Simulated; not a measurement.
# Geometry relaxation, with input and output: Al₄Cu

Al₄Cu (5 atoms in the cell), computed with DFT PBE, scalar-relativistic, plane waves, PAW, no spin polarisation.

The structure was made by a generator, so it may or may not be a known phase.

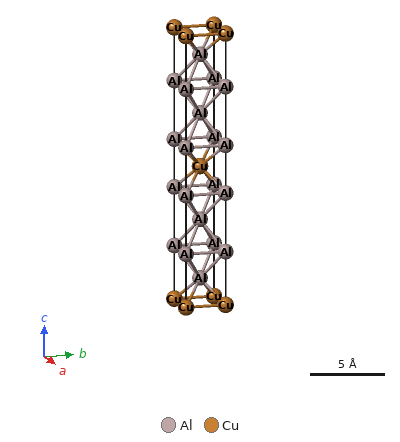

Figure 1. The structure as given in the input (ball-and-stick view of the cell 2 times as large as that of the calculation, set on its symmetry axes, seen slightly off an axis). Near neighbours in the crystal (not all of them lie inside the picture): Al has 8 Al at 2.80 to 2.85 Å and 4 Cu at 2.59 Å; Al has 12 Al at 2.80 to 2.85 Å; Cu has 8 Al at 2.59 Å and 4 Cu at 2.80 Å.

Input
```yaml
crystal:
  lattice:
    - [-1.4022663711, 1.4022663711, 9.4597942201]
    - [1.4022663711, -1.4022663711, 9.4597942201]
    - [1.4022663711, 1.4022663711, -9.4597942201]
  atoms:
    - { symbol: Al, position: [0.588035, 0.588035, 0.0] }
    - { symbol: Al, position: [0.196075, 0.196075, 0.0] }
    - { symbol: Al, position: [0.803925, 0.803925, 0.0] }
    - { symbol: Al, position: [0.411965, 0.411965, 0.0] }
    - { symbol: Cu, position: [0.0, 0.0, 0.0] }
basis:
  ecutwfc: 420
kpoints:
  mp_grid: { grid: [18, 18, 18] }
hamiltonian:
  xc: pbe
scf:
  occupations: { method: gaussian, width: 0.1 }
output:
  forces: true
  stress: true
  eigenvalues: true
relax:
  adjacent_minimum: "off"
  f_tol: 0.01
  max_steps: 30
  cell: { stress_tol: 0.1, fix: [volume] }
```

Command:
```bash
dft run input.yaml --threads 1 --pin off --max-ram 3072MiB --backend cpu --events-out ev --progress --plain --runs-dir out
```

Log
```
basis.fft_grid_basis auto: the FFT boxes are laid along the combinations [[1, 0, 1], [0, 1, 1], [0, 0, 1]] of the cell's own vectors, 2.805, 2.805 and 9.665 Å long. The dense box has 20×20×72 points. Along the cell's own vectors, as sized, it would have 72×72×72, 12.96 times as many. Of the 16 symmetry operations that the crystal satisfies within crystal.symmetry.tolerance (time reversal apart; of a slab, those that keep its plane) the dense box along the cell's own vectors carries 16, and the one as laid loses 12 of those. basis.fft_grid_basis: typed keeps the cell's own vectors: state it where this run's energies or levels are differenced outside the engine with another run's, or held beside a run that keeps those vectors.
Engine: dft, x86_64-unknown-linux-gnu
Pseudopotentials: kind: paw
Pseudopotential: Al, paw, valence charge 3, recommended cutoff 420 eV (normal), Al.paw
Pseudopotential: Cu, paw, valence charge 19, recommended cutoff 420 eV (normal), Cu.paw
Functional definition: PBE
  parameter kappa = 0.804
  parameter beta = 0.06672455060314922
  exchange = pbe_x(kappa = kappa, mu = beta*pi^2/3)
  correlation = pbe_c(beta = beta)
Crystal: 5 atoms, lattice volume = 74.405 Å³
Basis set: ecut = 420 eV, 1475 PW (Γ), FFT grids on a1+a3, a2+a3, a3, exchange–correlation on 40×40×144 points (8 copies of the dense FFT grid, shifted against one another)
Bands: 21, of which v1, the nominal top of the filled ones, is band 16 counted from 1 (15 counted from 0)
Symmetry: 16 space group operations
Space group: I4/mmm (ITA 139), of the structure as read, at distance tolerance 4.2e-5 Å
k-points: 480 of 5832
Non-local potential: Al, projectors of the file, l = 0: 2, l = 1: 2, l = 2: 1
Non-local potential: Cu, projectors of the file, l = 0: 3, l = 1: 2, l = 2: 3, l = 3: 1
PAW form: soft (Blöchl's): semilocal exchange-correlation on the pseudo side does not see the compensation charge
PAW one-centre angular grid: Al, 110 points (default); XC on 64 Gauss nodes
PAW one-centre angular grid: Cu, 590 points (default); XC on 64 Gauss nodes
Initial density: superposition of atomic densities (neutral atoms: chi_scale 0, normalization atom), corrected by the library's trained network
Initial wavefunctions: pseudopotential atomic-orbital guess
Functional: x = pbe(κ = 0.804, μ = 0.2195149727645171), c = pbe(β = 0.06672455060314922)
SCF iter   1: F=—  HF=-8775.512797 eV  |F-HF|=—  |Δ(HF+E_count)|=         —  Δρ=1.19e-3  dr2=2.01e-3  ethr=1.77e-3  ⟨swp⟩=7.1  Hψ=56530  notcnv=0
preconditioner: auto → Kerker (q_TF=auto, 2.358 Å⁻¹)  [metal: Δε(μ)=0.002 eV  Ē_g=7.459 eV  σ=0.100 eV  W_gap=0.01  n_scr=14 (ndim 8)  ℏωp=20.6 eV  f_vac=0.000  D(μ)=1.98/eV (n_scr^D=6)]
SCF iter   2: F=—  HF=-8775.512807 eV  |F-HF|=—  |Δ(HF+E_count)|=   1.04e-5  Δρ=8.39e-4  dr2=1.70e-3  ethr=6.48e-6  ⟨swp⟩=1.7  Hψ=14649  notcnv=0  defer=3
SCF iter   3: F=—  HF=-8775.512706 eV  |F-HF|=—  |Δ(HF+E_count)|=   1.01e-4  Δρ=6.00e-4  dr2=1.59e-4  ethr=5.47e-6  ⟨swp⟩=2.3  Hψ=13813  notcnv=0  defer=3
SCF iter   4: F=—  HF=-8775.512682 eV  |F-HF|=—  |Δ(HF+E_count)|=   2.39e-5  Δρ=2.06e-4  dr2=1.94e-5  ethr=5.12e-7  ⟨swp⟩=2.5  Hψ=16932  notcnv=0  defer=3
SCF iter   5: F=—  HF=-8775.512784 eV  |F-HF|=—  |Δ(HF+E_count)|=   1.02e-4  Δρ=4.28e-5  dr2=1.18e-6  ethr=6.25e-8  ⟨swp⟩=2.4  Hψ=16248  notcnv=0  defer=3
SCF iter   6: F=-8775.512783 eV  HF=-8775.512783 eV  |F-HF|=3.84e-8  |Δ(HF+E_count)|=   2.78e-7  Δρ=8.79e-6  dr2=7.60e-8  ethr=3.23e-10  ⟨swp⟩=4.9  Hψ=42446  notcnv=0
SCF 1 converged in 6 iterations: F = -8775.512783 eV  dr2 = 7.60e-8
  greatest PAW one-centre occupation: 1.000 electrons in one spin orbital (limit 2), on the Cu atom at site 4 (counted from 0), in its partial waves of l = 0
relax step   1: F+E_penalty+E_count = -8775.51278342 eV  Δ(F+E_penalty+E_count) = +0.000e0 eV  max|allowed force component| = 4.583e-2 eV/Å  Δτ_max = 0.0000 Å  P = +2.966 GPa  Ω = 74.405 Å³  fix = [volume]  reactions: volume +2.966 GPa  (6 SCF iters, dr2 threshold 1.00e-7 eV, accepted)
Initial density: handed on by an earlier stage of this run
Initial wavefunctions: those handed on with the density
iter 1 solved again at ethr=3.07e-6 eV; its pass at ethr=3.10e-3 eV (dr2=9.53e-4 eV) is discarded
SCF iter   1: F=—  HF=-8775.513128 eV  |F-HF|=—  |Δ(HF+E_count)|=         —  Δρ=3.12e-4  dr2=9.58e-4  ethr=3.07e-6  ⟨swp⟩=1.1  Hψ=49833  notcnv=0
preconditioner: auto → Kerker (q_TF=auto, 2.358 Å⁻¹)  [metal: Δε(μ)=0.009 eV  Ē_g=7.444 eV  σ=0.100 eV  W_gap=0.05  n_scr=14 (ndim 8)  ℏωp=20.6 eV  f_vac=0.000  D(μ)=2.02/eV (n_scr^D=6)]
SCF iter   2: F=—  HF=-8775.513080 eV  |F-HF|=—  |Δ(HF+E_count)|=   4.74e-5  Δρ=2.02e-4  dr2=4.46e-4  ethr=3.07e-6  ⟨swp⟩=1.0  Hψ=10080  notcnv=0
SCF iter   3: F=—  HF=-8775.513038 eV  |F-HF|=—  |Δ(HF+E_count)|=   4.22e-5  Δρ=9.10e-5  dr2=3.51e-6  ethr=1.44e-6  ⟨swp⟩=1.5  Hψ=10498  notcnv=0
SCF iter   4: F=—  HF=-8775.513142 eV  |F-HF|=—  |Δ(HF+E_count)|=   1.04e-4  Δρ=4.70e-5  dr2=1.70e-6  ethr=1.13e-8  ⟨swp⟩=2.0  Hψ=17431  notcnv=0
SCF iter   5: F=—  HF=-8775.513142 eV  |F-HF|=—  |Δ(HF+E_count)|=   2.27e-7  Δρ=1.58e-5  dr2=2.01e-7  ethr=5.48e-9  ⟨swp⟩=1.1  Hψ=10492  notcnv=0
SCF iter   6: F=-8775.513142 eV  HF=-8775.513142 eV  |F-HF|=1.21e-8  |Δ(HF+E_count)|=   3.86e-8  Δρ=4.02e-6  dr2=1.26e-8  ethr=4.24e-10  ⟨swp⟩=4.1  Hψ=29946  notcnv=0
SCF 2 converged in 6 iterations: F = -8775.513142 eV  dr2 = 1.26e-8
relax step   2: F+E_penalty+E_count = -8775.51314165 eV  Δ(F+E_penalty+E_count) = -3.582e-4 eV  max|allowed force component| = 1.196e-2 eV/Å  Δτ_max = 0.0056 Å  P = +2.917 GPa  Ω = 74.405 Å³  energy of the carried Pulay correction = +1.193e-17 eV  fix = [volume]  reactions: volume +2.917 GPa  (6 SCF iters, dr2 threshold 1.31e-7 eV, accepted)
iter 1 solved again at ethr=1.36e-7 eV; its pass at ethr=3.10e-3 eV (dr2=4.21e-5 eV) is discarded
SCF iter   1: F=—  HF=-8775.513064 eV  |F-HF|=—  |Δ(HF+E_count)|=         —  Δρ=9.02e-5  dr2=4.20e-5  ethr=1.36e-7  ⟨swp⟩=1.6  Hψ=50595  notcnv=0
preconditioner: auto → Kerker (q_TF=auto, 2.358 Å⁻¹)  [metal: Δε(μ)=0.007 eV  Ē_g=7.445 eV  σ=0.100 eV  W_gap=0.04  n_scr=14 (ndim 8)  ℏωp=20.6 eV  f_vac=0.000  D(μ)=2.02/eV (n_scr^D=6)]
SCF iter   2: F=—  HF=-8775.513174 eV  |F-HF|=—  |Δ(HF+E_count)|=   1.09e-4  Δρ=5.11e-5  dr2=2.13e-5  ethr=1.36e-7  ⟨swp⟩=1.0  Hψ=10080  notcnv=0
SCF iter   3: F=—  HF=-8775.513172 eV  |F-HF|=—  |Δ(HF+E_count)|=   1.69e-6  Δρ=5.92e-5  dr2=1.46e-6  ethr=6.88e-8  ⟨swp⟩=1.4  Hψ=10445  notcnv=0
SCF iter   4: F=—  HF=-8775.513169 eV  |F-HF|=—  |Δ(HF+E_count)|=   2.42e-6  Δρ=9.90e-6  dr2=1.04e-7  ethr=4.71e-9  ⟨swp⟩=2.4  Hψ=17128  notcnv=0
iter 5 did not close the SCF: its close was put off for the readings that it lacked (scf_convergence_deferred on its scf_iter line)
SCF iter   5: F=-8775.513169 eV  HF=-8775.513169 eV  |F-HF|=1.99e-9  |Δ(HF+E_count)|=   1.68e-8  Δρ=1.24e-6  dr2=2.69e-9  ethr=3.36e-10  ⟨swp⟩=1.2  Hψ=10852  notcnv=0
SCF iter   6: F=-8775.513169 eV  HF=-8775.513169 eV  |F-HF|=1.69e-10  |Δ(HF+E_count)|=  1.24e-10  Δρ=5.59e-7  dr2=2.68e-10  ethr=8.66e-12  ⟨swp⟩=2.1  Hψ=30884  notcnv=0
SCF 3 converged in 6 iterations: F = -8775.513169 eV  dr2 = 2.68e-10
relax step   3: F+E_penalty+E_count = -8775.51316946 eV  Δ(F+E_penalty+E_count) = -2.781e-5 eV  max|allowed force component| = 1.053e-3 eV/Å  Δτ_max = 0.0018 Å  P = +2.905 GPa  Ω = 74.405 Å³  energy of the carried Pulay correction = +1.193e-17 eV  fix = [volume]  reactions: volume +2.905 GPa  (6 SCF iters, dr2 threshold 8.94e-9 eV, accepted)
Initial wavefunctions: pseudopotential atomic-orbital guess (no wavefunctions were taken with the density)
iter 1 solved again at ethr=5.88e-7 eV; its pass at ethr=3.10e-3 eV (dr2=1.82e-4 eV) is discarded
SCF iter   1: F=—  HF=-8775.513058 eV  |F-HF|=—  |Δ(HF+E_count)|=         —  Δρ=2.33e-6  dr2=4.68e-9  ethr=5.88e-7  ⟨swp⟩=2.3  Hψ=75885  notcnv=0
eigensolver tolerance schedule: the retry pair's looser diagonalisation over-reported the residual by 38936.44 of it (diagonalisation noise at an unbounded share of the residual, at the tolerance the schedule requests for it); recorded, not acted on — ethr = c·dr2/N_el stays at c = 1.0e-1
preconditioner: auto → Kerker (q_TF=auto, 2.358 Å⁻¹)  [metal: Δε(μ)=0.007 eV  Ē_g=7.446 eV  σ=0.100 eV  W_gap=0.04  n_scr=14 (ndim 8)  ℏωp=20.6 eV  f_vac=0.000  D(μ)=2.01/eV (n_scr^D=6)]
SCF iter   2: F=—  HF=-8775.513168 eV  |F-HF|=—  |Δ(HF+E_count)|=   1.10e-4  Δρ=1.01e-6  dr2=4.80e-10  ethr=1.51e-11  ⟨swp⟩=3.1  Hψ=22555  notcnv=0
SCF iter   3: F=—  HF=-8775.513168 eV  |F-HF|=—  |Δ(HF+E_count)|=  2.18e-10  Δρ=6.60e-7  dr2=2.22e-10  ethr=1.55e-12  ⟨swp⟩=1.0  Hψ=10080  notcnv=0
iter 4 did not close the SCF: its close was put off for the readings that it lacked (scf_convergence_deferred on its scf_iter line)
SCF iter   4: F=-8775.513168 eV  HF=-8775.513168 eV  |F-HF|=1.18e-10  |Δ(HF+E_count)|=  1.78e-10  Δρ=3.99e-7  dr2=1.13e-10  ethr=1.00e-12  ⟨swp⟩=2.2  Hψ=15022  notcnv=0
iter 5 did not close the SCF: its close was put off for the readings that it lacked (scf_convergence_deferred on its scf_iter line)
SCF iter   5: F=-8775.513168 eV  HF=-8775.513168 eV  |F-HF|=0.00e0  |Δ(HF+E_count)|=  1.09e-11  Δρ=6.48e-8  dr2=8.03e-12  ethr=1.00e-12  ⟨swp⟩=1.0  Hψ=10080  notcnv=0
SCF iter   6: F=-8775.513168 eV  HF=-8775.513168 eV  |F-HF|=0.00e0  |Δ(HF+E_count)|=  3.64e-12  Δρ=1.68e-8  dr2=5.41e-13  ethr=1.00e-12  ⟨swp⟩=1.9  Hψ=23764  notcnv=0
SCF 4 converged in 6 iterations: F = -8775.513168 eV  dr2 = 5.41e-13
relax step   4: F+E_penalty+E_count = -8775.51316804 eV  Δ(F+E_penalty+E_count) = +1.422e-6 eV  max|allowed force component| = 1.046e-3 eV/Å  Δτ_max = 0.0000 Å  P = +2.906 GPa  Ω = 74.405 Å³  fix = [volume]  reactions: volume +2.906 GPa  stress off target by 1.03e-2 GPa on what of the cell is left free  SCF on the basis re-selected at this cell (its energy is not comparable with the rows above)  (6 SCF iters)
```

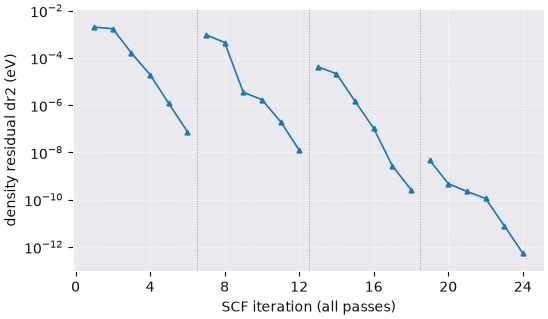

Figure 2. Convergence of the self-consistent field: density residual dr2 against the SCF iteration. The dotted lines part the SCF passes of the relaxation: geometry steps, rejected trials and re-solves on a re-selected basis. The passes take 6, 6, 6 and 6 iterations.

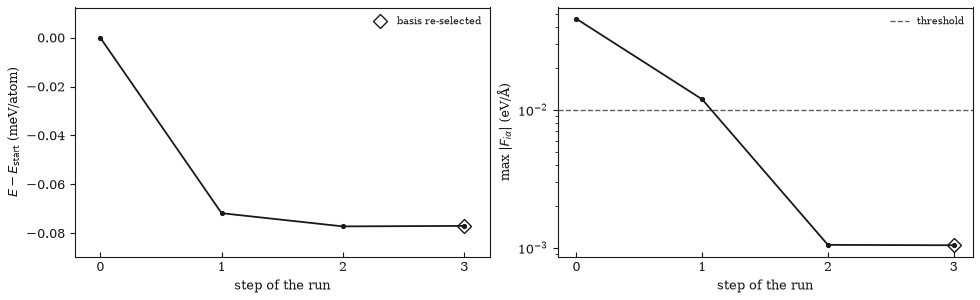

Figure 3. Progress of the relaxation, step by step (the first geometry is step 0 here and step 1 in the log). The largest moves relative to the cell, 0.007 Å, are those of Al1 and Al4. Cu stays in place. Among the contacts that change: Al1–Al2 2.848 → 2.844 Å, Al1–Cu5 2.590 → 2.594 Å. The space group stays I4/mmm (No. 139). The energy falls by 0.1 meV per atom in 2 geometry steps. The largest force component goes from 0.046 to 0.001 eV/Å. The pressure goes from 2.97 to 2.91 GPa. A last SCF at the same geometry on a re-selected plane-wave basis shifts the energy by +0.0 meV per atom. (Atoms are counted from 1 in the order of the input.)

```
basis re-selected at this cell: Δ(F+E_penalty+E_count) = +1.422e-6 eV, ΔP = +0.000 GPa vs the last step (what re-selecting the basis moved, of the pressure what is left beyond the Pulay correction that the steps carried, after the strain that the cell walked since its last selection, with what the two solves' SCF thresholds leave and, on support functions, any second-order correction that the steps lacked; it is no measure of the basis error at this ecutwfc). This SCF's stress stands 1.03e-2 GPa from its target on what of the cell is left free (relax.cell.stress_tol is 1.00e-1 GPa) and its largest allowed force component is 1.05e-3 eV/Å (relax.f_tol is 1.00e-2 eV/Å): within both
SCF converged after 6 iterations
Free energy (F): -8775.513168 eV
Harris-Foulkes:  -8775.513168 eV  (|F-HF|=0.00e0)
Internal energy: -8775.503099 eV  (E = F + TS)
E sigma→0 (E₀):  -8775.508133 eV
Entropy (-TS):   -0.010069 eV (-2.014 meV/atom)
Fermi energy:    9.981076 eV
--- Per-component energies (eV) ---
  E_band       = -444.586048
  E_kinetic    = 393.957444
  E_local      = -8503.105825  (includes V_loc(G=0)·N_el)
  E_nonlocal   = 427.711900
  E_hartree    = 3966.195615
  E_xc         = -250.352540
  E_vxc        = -233.888192  (∫ρ·V_xc dr)
  E_paw        = -3529.700410  (= ΣΔE_a)
  E_vpaw       = -461.652924  (= ΣTr[D̂ρ^β])
  E_aug_tail   = 0.000277  (compensation charges beyond the density's cutoff)
  E_ewald      = -1280.209561
  E_smearing   = -0.010069  (= −TS)
  E_closure    = -0.000000  (closes the sum)
  Σ components = -8775.513168   (vs F -8775.513168, Δ=0.00e0)
--- Forces (eV/Å), atoms counted from 1 ---
  atom   1  Al     0.00000000    -0.00000000     0.00104601
  atom   2  Al     0.00000000     0.00000000     0.00036674
  atom   3  Al     0.00000000     0.00000000    -0.00036674
  atom   4  Al     0.00000000     0.00000000    -0.00104601
  atom   5  Cu     0.00000000     0.00000000     0.00000000
  max |Σ_I F_I| component: 7.59e-19 eV/Å
--- Stress (GPa, compression-positive) ---
        2.900442      -0.000000       0.000000
       -0.000000       2.900442       0.000000
        0.000000       0.000000       2.915866
  P = ⅓ Tr σ = 2.9056 GPa (29.056 kbar)
--- Band table (eV; the first three rows and the last of 480) ---
  k-point 0: bands = ["-103.7048", "-61.1118", "-61.0336", "-61.0336", "-1.3697", "0.1752", "0.4144", "4.4900", "5.2011", "5.4627", "6.3170", "6.3170", "6.5500", "6.6994", "12.8907", "14.1748", "15.7295", "16.3945", "16.3945", "16.5715", "16.5715"]
  k-point 1: bands = ["-103.7047", "-61.1117", "-61.0341", "-61.0341", "-1.2528", "0.2862", "0.5316", "4.5799", "5.2402", "5.4844", "6.2897", "6.3895", "6.5866", "6.6691", "13.0033", "14.2297", "14.2425", "14.9144", "15.6776", "16.0149", "17.2762"]
  k-point 2: bands = ["-103.7045", "-61.1114", "-61.0356", "-61.0356", "-0.9034", "0.6178", "0.8817", "4.8345", "5.3351", "5.5505", "6.2099", "6.5736", "6.6318", "6.7121", "12.6800", "13.2982", "13.3423", "14.2133", "14.4293", "15.1332", "15.8309"]
  k-point 479: bands = ["-103.7048", "-61.1118", "-61.0336", "-61.0336", "-0.9974", "-0.9051", "2.2135", "2.4011", "5.4627", "5.6829", "6.3170", "6.3170", "6.6994", "8.0922", "10.2265", "15.7368", "16.0866", "16.0866", "16.8012", "17.5445", "17.5445"]
--- Relaxed structure (3 steps of the walk, 3 accepted, 1 SCFs on fresh bases) ---
  F+E_penalty+E_count = -8775.51316804 eV   max|allowed force component| = 1.046e-3 eV/Å   (the final SCF, on the basis selected at the relaxed cell)
  cell:  # Å, volume = 74.4051 Å³
    - [-1.403029807551667, 1.403029807551667, 9.44950222653194]
    - [1.403029807551667, -1.403029807551667, 9.44950222653194]
    - [1.403029807551667, 1.403029807551667, -9.44950222653194]
  atoms:
    - { symbol: Al, position: [0.5884263893745539, 0.5884263893745539, 1.1823724678683069e-35] }
    - { symbol: Al, position: [0.19620208651155047, 0.19620208651155047, 5.328357696620622e-36] }
    - { symbol: Al, position: [0.8037979134884494, 0.8037979134884494, 1.7052538413204258e-35] }
    - { symbol: Al, position: [0.41157361062544606, 0.41157361062544606, 8.209982444700888e-36] }
    - { symbol: Cu, position: [-2.7738241509310324e-35, -3.308983239839564e-35, -3.8225649207752233e-36] }
```

Trajectory as extended XYZ (Å, eV, eV/Å), 4 frames, from step=1 to step=4
```
5
Lattice="-1.4023 1.4023 9.4598 1.4023 -1.4023 9.4598 1.4023 1.4023 -9.4598" Properties=species:S:1:pos:R:3:forces:R:3 step=1 energy=-8775.51278 pressure_GPa=2.97
Al    0.0000    0.0000   11.1254    0.0000   0.0000   0.0458
Al    0.0000    0.0000    3.7097    0.0000   0.0000   0.0015
Al    0.0000    0.0000   15.2099    0.0000   0.0000  -0.0015
Al    0.0000    0.0000    7.7942    0.0000   0.0000  -0.0458
Cu    0.0000    0.0000    0.0000    0.0000   0.0000   0.0000
5
Lattice="-1.4032 1.4032 9.4467 1.4032 -1.4032 9.4467 1.4032 1.4032 -9.4467" Properties=species:S:1:pos:R:3:forces:R:3 step=2 energy=-8775.51314 pressure_GPa=2.92
Al    0.0000    0.0000   11.1157    0.0000   0.0000   0.0120
Al    0.0000    0.0000    3.7066    0.0000   0.0000  -0.0015
Al    0.0000    0.0000   15.1869    0.0000   0.0000   0.0015
Al    0.0000    0.0000    7.7778    0.0000   0.0000  -0.0120
Cu    0.0000    0.0000    0.0000    0.0000   0.0000   0.0000
5
Lattice="-1.4030 1.4030 9.4495 1.4030 -1.4030 9.4495 1.4030 1.4030 -9.4495" Properties=species:S:1:pos:R:3:forces:R:3 step=3 energy=-8775.51317 pressure_GPa=2.91
Al    0.0000    0.0000   11.1207    0.0000   0.0000   0.0011
Al    0.0000    0.0000    3.7080    0.0000   0.0000   0.0004
Al    0.0000    0.0000   15.1910    0.0000   0.0000  -0.0004
Al    0.0000    0.0000    7.7783    0.0000   0.0000  -0.0011
Cu    0.0000    0.0000    0.0000    0.0000   0.0000   0.0000
5
Lattice="-1.4030 1.4030 9.4495 1.4030 -1.4030 9.4495 1.4030 1.4030 -9.4495" Properties=species:S:1:pos:R:3:forces:R:3 step=4 energy=-8775.51317 pressure_GPa=2.91
Al    0.0000    0.0000   11.1207    0.0000   0.0000   0.0010
Al    0.0000    0.0000    3.7080    0.0000   0.0000   0.0004
Al    0.0000    0.0000   15.1910    0.0000   0.0000  -0.0004
Al    0.0000    0.0000    7.7783    0.0000   0.0000  -0.0010
Cu    0.0000    0.0000    0.0000    0.0000   0.0000   0.0000
```

Key numbers

```json
{"quantity": "outcome", "value": "converged"}
{"quantity": "space group (tolerance 0.01 Å)", "value": "I4/mmm (139)"}
{"quantity": "electrons treated", "value": "31"}
{"quantity": "free energy", "value": "−8775.5132 eV"}
{"quantity": "Fermi energy", "value": "9.981 eV"}
{"quantity": "gap on the k-point mesh", "value": "none (metallic)"}
{"quantity": "pressure", "value": "2.91 GPa"}
{"quantity": "final volume", "value": "74.41 Å³"}
{"quantity": "largest force (length of the vector) at the end", "value": "0.001 eV/Å"}
{"quantity": "final cell", "value": "a = 9.656 Å, b = 9.656 Å, c = 9.656 Å, α = 163.29°, β = 163.29°, γ = 23.72°"}
{"quantity": "hardware", "value": "1 thread of Intel Xeon (Granite Rapids), 192 GiB of memory available, shared host"}
{"quantity": "wall time", "value": "73 s"}
{"quantity": "peak memory", "value": "0.9 GiB"}
```
